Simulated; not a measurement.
# The crystal structure of GeCl₂

GeCl₂, monoclinic, space group Pm (No. 6), with a = 3.917 Å, b = 7.304 Å, c = 9.785 Å and β = 90.2°. Cell and atoms were relaxed with PBEsol.

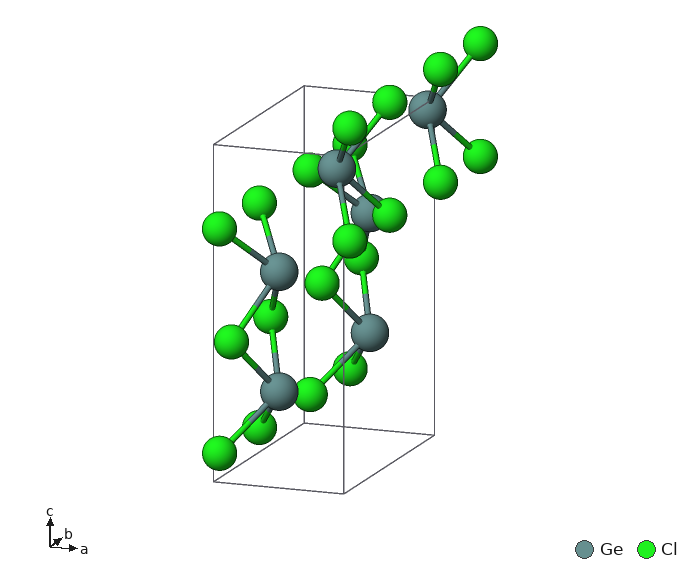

Thin lines mark the conventional cell. Atoms beyond the cell are drawn where they complete the neighbours of those inside.

Around each Ge lie four Cl, 2.50–2.51 Å away. Each Cl is bound to two Ge. The bonds drawn link the atoms into chains.

The conventional cell holds 3 formula units in 279.9 Å³, which makes a density of 2.55 g/cm³. This arrangement was built for the calculation; it isn't taken from a measured crystal.

Measured cost: 17 min on 4 threads of Arm Neoverse V1, shared host (cell relaxation, PBEsol, GeCl2, 9 atoms, k-mesh 6×4×6, cutoff 420 eV).
